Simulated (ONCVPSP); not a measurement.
# Run report: In, pseudopotential generation

- system: indium (In, Z = 49), core [Kr] 4d10, reference valence 5s2 5p1, valence charge 3.
- method: ONCV potential, PBE, fully relativistic, made with ONCVPSP 4.0.1

**Input file**
```
# ATOM AND REFERENCE CONFIGURATION
# atsym  z   nc   nv     iexc    psfile
  In 49.00    9    2        4      upf
#
#   n    l    f
    1    0    2.00
    2    0    2.00
    2    1    6.00
    3    0    2.00
    3    1    6.00
    3    2   10.00
    4    0    2.00
    4    1    6.00
    4    2   10.00
    5    0    2.00
    5    1    1.00
#
# PSEUDOPOTENTIAL AND OPTIMIZATION
# lmax
    1
#
#   l,   rc,      ep,       ncon, nbas, qcut
    0    1.75    0.00    4    8    3.40
    1    2.40    0.00    3    8    3.80
#
# LOCAL POTENTIAL
# lloc, lpopt,  rc(5),   dvloc0
    4    5    1.45    0.00
#
# VANDERBILT-KLEINMAN-BYLANDER PROJECTORs
# l, nproj, debl
    0    1    3.60
    1    1    1.40
#
# MODEL CORE CHARGE
# icmod, fcfact, rcfact
    0    0.00    0.00
#
# LOG DERIVATIVE ANALYSIS
# epsh1, epsh2, depsh
   -2.00    5.00    0.02
#
# OUTPUT GRID
# rlmax, drl
    6.00    0.01
#
# TEST CONFIGURATIONS
# ncnf
    4
# nvcnf
#   n    l    f
    2
    5    0    2.00
    5    1    0.00
#
    2
    5    0    1.00
    5    1    0.00
#
    2
    5    0    2.00
    5    1    0.50
#
    2
    5    0    0.00
    5    1    3.00
#
```

Hardware: 1 CPU thread, shared host.

Launched with:
```bash
oncvpspr.x < In.dat > In.out
```

**Log (extracts)**
```
ONCVPSP  (Optimized Norm-Conservinng Vanderbilt PSeudopotential)
relativistic version 4.0.1

#   n    l    f        energy (Ha)
    1    0    2.00    -1.0193078D+03
    2    0    2.00    -1.5257610D+02
    2    1    6.00    -1.3453133D+02    -1.4228092D+02
    3    0    2.00    -2.8954143D+01
    3    1    6.00    -2.3400809D+01    -2.4800607D+01
    3    2   10.00    -1.5770620D+01    -1.6057394D+01
    4    0    2.00    -4.3942470D+00
    4    1    6.00    -2.7939960D+00    -3.0382982D+00
    4    2   10.00    -6.7143675D-01    -7.0301751D-01
    5    0    2.00    -3.0161111D-01
    5    1    1.00    -8.9186277D-02    -1.0017406D-01

Reference configufation results
  iterations    22
  all-electron total energy (Ha)   -5.88321451D+03

Begin loop to  construct optimized pseudo wave functions
and semi-local pseudopoentials for all angular momenta

Calculating optimized projector #   1

 for l=   0

    Fraction of norm inside rc  0.168912
    Optimizing pswf for qcut=   3.39 a_B^-1,  ecut=   5.76 Ha
    Residual kinetic energy error=  1.41D-03 Ha

    Energy error per electron        Cutoff
         Ha          eV             Ha
         0.01000     0.27211        3.45
         0.00100     0.02721       15.01
         0.00010     0.00272       54.40
         0.00001     0.00027       73.49

Calculating optimized projector #   1

 for l=   1

    Fraction of norm inside rc  0.182695
    Optimizing pswf for qcut=   3.79 a_B^-1,  ecut=   7.20 Ha
    Residual kinetic energy error=  1.33D-05 Ha

    Energy error per electron        Cutoff
         Ha          eV             Ha
         0.01000     0.27211        0.98
         0.00100     0.02721        4.14
         0.00010     0.00272        5.91
         0.00001     0.00027        7.81

Calculating optimized projector #   1

 for l=   1

    Fraction of norm inside rc  0.215271
    Optimizing pswf for qcut=   3.79 a_B^-1,  ecut=   7.20 Ha
    Residual kinetic energy error=  2.29D-05 Ha

    Energy error per electron        Cutoff
         Ha          eV             Ha
         0.01000     0.27211        1.07
         0.00100     0.02721        4.37
         0.00010     0.00272        6.22
         0.00001     0.00027       11.08

Construct Vanderbilt / Kleinmman-Bylander projectors

 Orthonormal scalar projector coefficients, l =  1
  2.5863E+00  1.3070E-03

 Orthonormal spin-orbit projector coefficients, l =  1
 -1.3139E-01  5.1452E-02

Pseudoatom total energy   -1.902422

Diagnostic tests using Vanderbilt-Kleinman-Bylander pseudopotentials
  relativistic with J = L +/- 1/2 projectors

   l  kap   rcore       rmatch      e in        delta e    norm test   slope test

   0  -1   1.7526899   1.8059053  -0.3016111   0.0000007   1.0000040   0.9999962

   1  -2   2.4065675   2.4796361  -0.0891863   0.0000038   1.0000155   0.9998896
   1   1   2.4065675   2.4796361  -0.1001741   0.0000094   1.0000318   0.9997286

Diagnostic tests using Vanderbilt-Kleinman-Bylander pseudopotentials
  relativistic with scalar and spin-orbit non-local projectors

   l  kap   rcore       rmatch      e in        delta e    norm test   slope test

   0  -1   1.7526899   1.8059053  -0.3016111   0.0000007   1.0000040   0.9999962

   1  -2   2.4065675   2.4796361  -0.0891863  -0.0001164   0.9993102   1.0027957
   1   1   2.4065675   2.4796361  -0.1001741  -0.0001310   0.9994298   1.0044453

Ghost test for J = L + 1/2

 Testing for bound ghosts
   n   l    E NL Schr. Eq   E Basis Diag.   E Cutoff

       0                       -2.992161     60.34  WARNING - GHOST(-)
   1   0       -0.301610       -0.284531     60.34

   2   1       -0.089183       -0.075741     38.03

 Testing for highly-localized positive-energy ghosts
       l    <radius>/rc     E Basis Diag.   E Cutoff

       1        0.353972        0.053542     38.03  WARNING - GHOST(+)

Ghost test for J = L - 1/2

 Testing for bound ghosts
   n   l    E NL Schr. Eq   E Basis Diag.   E Cutoff

       0                       -2.992161     60.34  WARNING - GHOST(-)
   1   0       -0.301610       -0.284531     60.34

   2   1       -0.100165       -0.089197     38.03

 Testing for highly-localized positive-energy ghosts
       l    <radius>/rc     E Basis Diag.   E Cutoff

       1        0.661059        0.212890     38.03  WARNING - GHOST(+)

Test configuration 0

   n   l kap    f        eae           eps        diff
   1   0  -1  2.0000-1019.30783903
   2   0  -1  2.0000 -152.57609617
   2   1  -2  4.0000 -134.53133062
   2   1   1  2.0000 -142.28092295
   3   0  -1  2.0000  -28.95414267
   3   1  -2  4.0000  -23.40080942
   3   1   1  2.0000  -24.80060664
   3   2  -3  6.0000  -15.77061995
   3   2   2  4.0000  -16.05739368
   4   0  -1  2.0000   -4.39424700
   4   1  -2  4.0000   -2.79399596
   4   1   1  2.0000   -3.03829817
   4   2  -3  6.0000   -0.67143675
   4   2   2  4.0000   -0.70301751
   5   0  -1  2.0000   -0.30161111   -0.30161044    6.67E-07
   5   1  -2  0.6667   -0.08918628   -0.08918252    3.76E-06
   5   1   1  0.3333   -0.10017406   -0.10016462    9.44E-06

    Total energies and differences
      AE_ref= -5.88321451E+03  AE_tst= -5.88321451E+03  dif=  0.00E+00
      PS_ref= -1.90242203E+00  PS_tst= -1.90242203E+00  dif=  7.55E-15
      PSP excitation error= -7.55E-15

Test configuration 1

   n   l kap    f        eae           eps        diff
   1   0  -1  2.0000-1019.58392729
   2   0  -1  2.0000 -152.85071147
   2   1  -2  4.0000 -134.80609817
   2   1   1  2.0000 -142.55574566
   3   0  -1  2.0000  -29.22855440
   3   1  -2  4.0000  -23.67522972
   3   1   1  2.0000  -25.07503402
   3   2  -3  6.0000  -16.04497119
   3   2   2  4.0000  -16.33174624
   4   0  -1  2.0000   -4.66870232
   4   1  -2  4.0000   -3.06863485
   4   1   1  2.0000   -3.31287908
   4   2  -3  6.0000   -0.94531589
   4   2   2  4.0000   -0.97699404
   5   0  -1  2.0000   -0.54841663   -0.54796476    4.52E-04
   5   1  -2  0.0000   -0.30505777   -0.30505777    0.00E+00
   5   1   1  0.0000   -0.32069046   -0.32069046    0.00E+00

    Total energies and differences
      AE_ref= -5.88321451E+03  AE_tst= -5.88301701E+03  dif=  1.97E-01
      PS_ref= -1.90242203E+00  PS_tst= -1.70573693E+00  dif=  1.97E-01
      PSP excitation error=  8.13E-04

Test configuration 2

psatom_r: WARNING lschvkbb convergence error n,l,kap,iter=   1   0  -1

"
ea(ii),et,emin,emax -6.044370E-01 -6.154779E-01 -6.154779E-01 -6.154779E-01

psatom_r: WARNING lschvkbb convergence error n,l,kap,iter=   1   0  -1

#
ea(ii),et,emin,emax -6.044370E-01 -5.439933E-01 -5.439933E-01 -5.439933E-01

psatom_r: WARNING lschvkbb convergence error n,l,kap,iter=   2   1  -2

#
ea(ii),et,emin,emax -4.375211E-01 -4.812732E-01 -4.812732E-01 -4.812732E-01
run_config_r: WARNING for fully non-local PS atom,
 WARNING no output for configuration 3

Test configuration 3

   n   l kap    f        eae           eps        diff
   1   0  -1  2.0000-1019.43672274
   2   0  -1  2.0000 -152.70446530
   2   1  -2  4.0000 -134.65975637
   2   1   1  2.0000 -142.40936856
   3   0  -1  2.0000  -29.08243772
   3   1  -2  4.0000  -23.52910817
   3   1   1  2.0000  -24.92890742
   3   2  -3  6.0000  -15.89889349
   3   2   2  4.0000  -16.18566760
   4   0  -1  2.0000   -4.52258854
   4   1  -2  4.0000   -2.92242264
   4   1   1  2.0000   -3.16669753
   4   2  -3  6.0000   -0.79965550
   4   2   2  4.0000   -0.83126986
   5   0  -1  2.0000   -0.41861308   -0.41831068    3.02E-04
   5   1  -2  0.3333   -0.19105949   -0.19025652    8.03E-04
   5   1   1  0.1667   -0.20432174   -0.20350214    8.20E-04

    Total energies and differences
      AE_ref= -5.88321451E+03  AE_tst= -5.88314302E+03  dif=  7.15E-02
      PS_ref= -1.90242203E+00  PS_tst= -1.83111998E+00  dif=  7.13E-02
      PSP excitation error=  1.85E-04

Test configuration 4

psatom_r: WARNING lschvkbb convergence error n,l,kap,iter=   1   0  -1

)
ea(ii),et,emin,emax -3.388215E-01 -3.049394E-01 -3.049394E-01 -3.049394E-01

psatom_r: WARNING lschvkbb convergence error n,l,kap,iter=   2   1  -2

)
ea(ii),et,emin,emax -1.273474E-01 -1.400821E-01 -1.400821E-01 -1.400821E-01
run_config_r: WARNING for fully non-local PS atom,
 WARNING no output for configuration 5
```

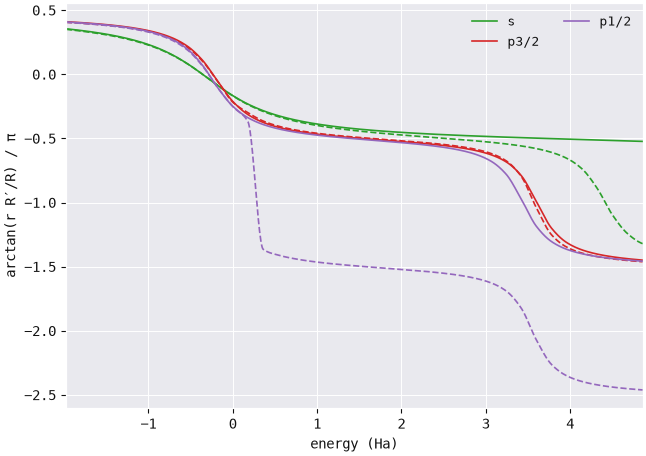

Figure 1. Unwrapped phase arctan(r R′/R) in units of π against energy, all-electron (solid) and pseudo (dashed); the pseudo phase is matched to the all-electron one at the reference energy. Here R(r) is the radial function. A near-vertical step is a level narrower than the spacing of the points behind the curves. Not drawn: d5/2: not judged; d3/2: not judged; f7/2: not judged; f5/2: not judged.

- Range over which the phases agree within 0.05 rad: s: up to about 1.6 Ha; p3/2: up to about 0.0 Ha; p1/2: up to about 0.1 Ha.
- Ghost states: Going away from the reference energies, the phases part by more than π/2 in: s at about 4.4 Ha (above its reference energy, pseudo phase lower); p1/2 at about 0.3 Ha (above its reference energy, pseudo phase lower, at the flagged ghost). Such a step is either a state that only one of the two atoms has or an ordinary level shifted in energy. The separate test gives: GHOST(-) flagged for s at -81.4 eV; GHOST(+) flagged for p3/2 at 1.46 eV, p1/2 at 5.8 eV. The bound ghosts lie below the range of the plot.

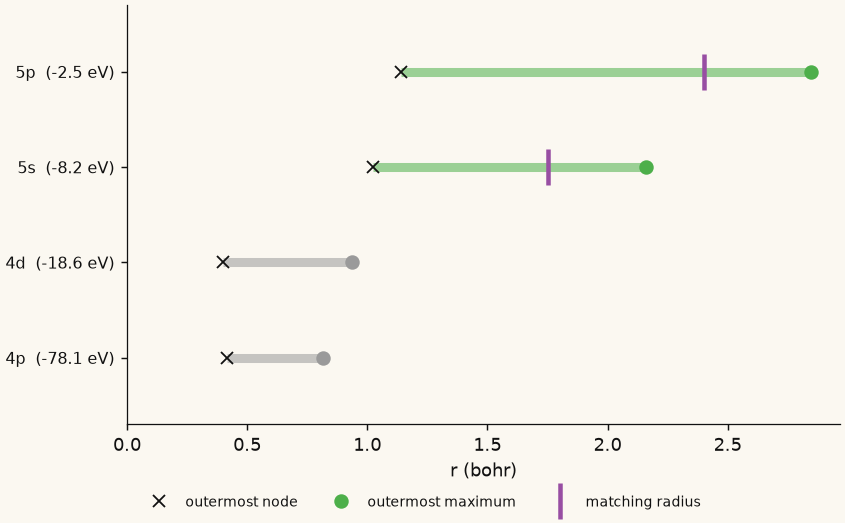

Figure 2. Outer shells of the all-electron reference atom: each bar runs from the outermost node (or the nucleus) to the outermost maximum of u(r); the tick is the radius chosen for the pseudo-wave. Shells without a tick have no pseudo-wave of their own. Levels, nodes and maxima are from ld1.x, scalar-relativistic.

- Radii against the shells: 5s: 1.75 bohr, between node and maximum; 5p: 2.40 bohr, between node and maximum.

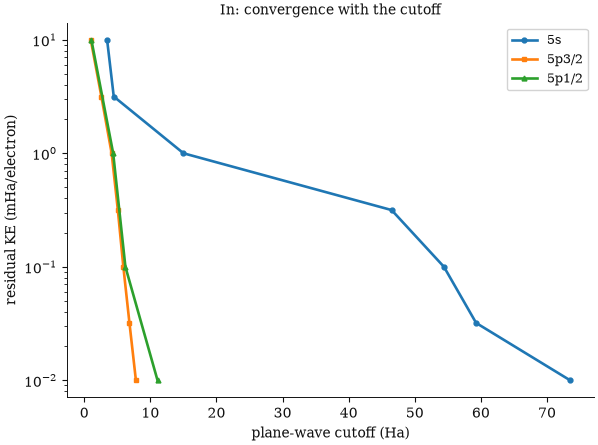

Figure 3. Residual kinetic energy of the pseudo-waves (the first of each channel, and further valence shells) beyond the plane-wave cutoff, as the generator prints it.

- Hardest wave at 1 mHa per electron: 5s, with rc = 1.75 bohr and qcut = 3.4 1/bohr. The optimisation minimises, but can't always remove, the kinetic energy above qcut²/2 = 5.8 Ha, and a larger rc would as a rule soften the wave at some cost in transferability.
- Cutoffs for the occupied states: 15 Ha for 1 mHa and 54 Ha for 0.1 mHa per electron. The first is set by 5s.
- Cutoffs for 1 mHa per electron: 5s: 15 Ha; 5p1/2: 4.4 Ha; 5p3/2: 4.1 Ha. The potential isn't sound: its ghost test gives GHOST(-) flagged for s at -81.4 eV; GHOST(+) flagged for p3/2 at 1.46 eV, p1/2 at 5.8 eV.

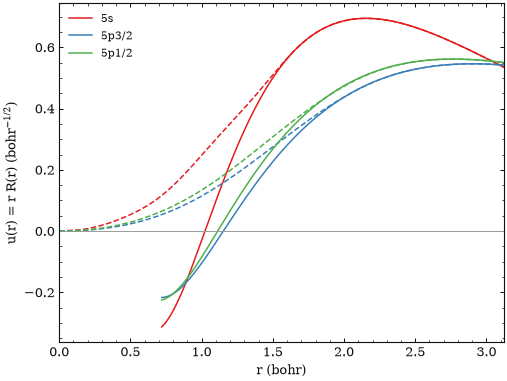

Figure 4. All-electron valence functions (solid) with their pseudo partners (dashed). The innermost oscillations of some all-electron curves aren't drawn. Reference configuration 5s2 5p1.

- Matching radii: 5s at 1.75 bohr; 5p3/2 at 2.40 bohr; 5p1/2 at 2.40 bohr. The curves merge smoothly, so the plot gives these only roughly.
- Nodes of the pseudo-waves: 5s has no node; 5p3/2 has no node; 5p1/2 has no node.

**Summary**

- outcome: generated, with a ghost state
- cutoffs needed: 15 Ha and 54 Ha (the cutoffs at which the residual kinetic energy of the hardest occupied pseudo-wave falls to 1 and 0.1 mHa per electron)
- ghost test: GHOST(-) flagged for s at -81.4 eV; GHOST(+) flagged for p3/2 at 1.46 eV, p1/2 at 5.8 eV
- configuration tests: 2 of 4 tests not solved
- largest excitation error among the tests solved: +22 meV (all-electron minus pseudo) for 5s2 5p0
- clearest signs, in the scattering phases, of states that the all-electron atom lacks: p1/2 near 0.2 Ha
- range over which the phases arctan(r R′/R) at the test radius agree within 0.05 rad (a looser test near the poles than one of phase shifts): s: up to about 1.6 Ha; p3/2: up to about 0.0 Ha; p1/2: up to about 0.1 Ha; d5/2: not judged, local potential alone; d3/2: not judged, local potential alone; f7/2: not judged, local potential alone; f5/2: not judged, local potential alone
- wall time: 5 s

**Notes**

The potential has a bound ghost state, so it can't be used as it stands. The scattering phases part by more than π/2 and stay apart in s from about 4.4 Ha: a level there is either far displaced or one that only the pseudo-atom has. Warnings of the program, in the generation or the tests: psatom_r: WARNING lschvkbb convergence error n,l,kap,iter= 1 0 -1; psatom_r: WARNING lschvkbb convergence error n,l,kap,iter= 2 1 -2.
